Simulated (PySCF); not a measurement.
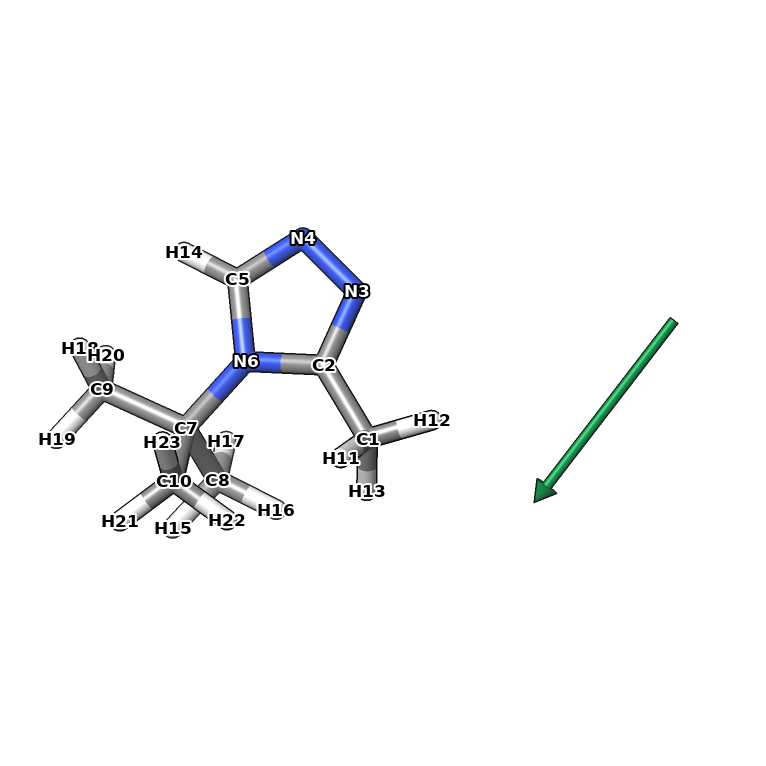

The arrow beside the molecule shows the direction of the dipole moment, from the negative to the positive end (its length means nothing). The computed structure is the end point of a GFN2-xTB optimisation. No frequency run is at hand to confirm it as a minimum. Level of theory: PBE0/pcSseg-1, gas phase (PySCF 2.14.0).

How large is the dipole moment?

Answer. 6.55 D; it points from the side of N3, N4 to the side of H15, H21 (the outermost atoms at the two ends).

The PBE0/pcSseg-1 NMR shielding run behind this (23 atoms in its input) needed 52 s (wall time) on one thread (processor not recorded).
